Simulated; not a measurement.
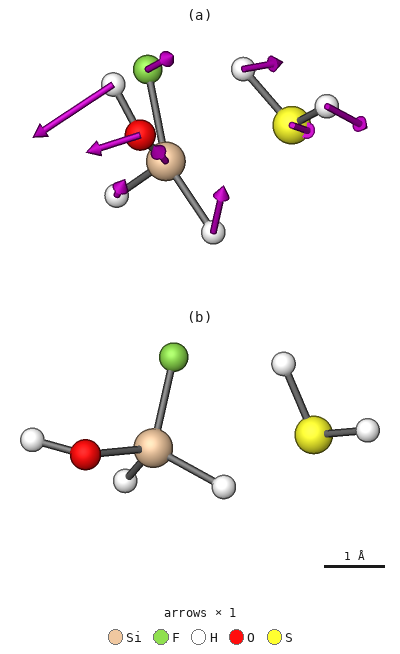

The structure of SiH5SOF (started from a transition state, displaced along its imaginary mode) before (top) and after (bottom) a relaxation, at one scale. The purple arrows give the displacements, at their true length.

A ball-and-stick model, seen from a free direction.

Computed with RKS PBE0-D4/def2-TZVP. (force threshold 0.005 eV/Å; at most 200 steps)

Question: What changed between the two?

Answer: The largest move after the best rigid fit is that of an H atom, 1.64 Å. Largest moves by element: H 1.64 Å, O 0.98 Å, F 0.92 Å, S 0.86 Å, Si 0.60 Å. Among the contacts that change: S–Si 2.512 → 3.660 Å, H–S 1.256 → 1.342 Å, F–Si 1.677 → 1.602 Å, H–Si 1.523 → 1.473 Å. Among the angles between lasting bonds that change: F–Si–H 158.6° → 108.6°, F–Si–O 90.0° → 109.8°, H–Si–O 129.2° → 111.3°. The energy falls by 35.9 kcal/mol in 29 accepted moves (30 points after the start). The largest force component goes from 2.8 to 0.00094 eV/Å. The line search rejected the trial step at point 13 of the run, counted from 0. The run took 2.5 min on 4 threads of Intel Xeon @ 2.50GHz (shared host).
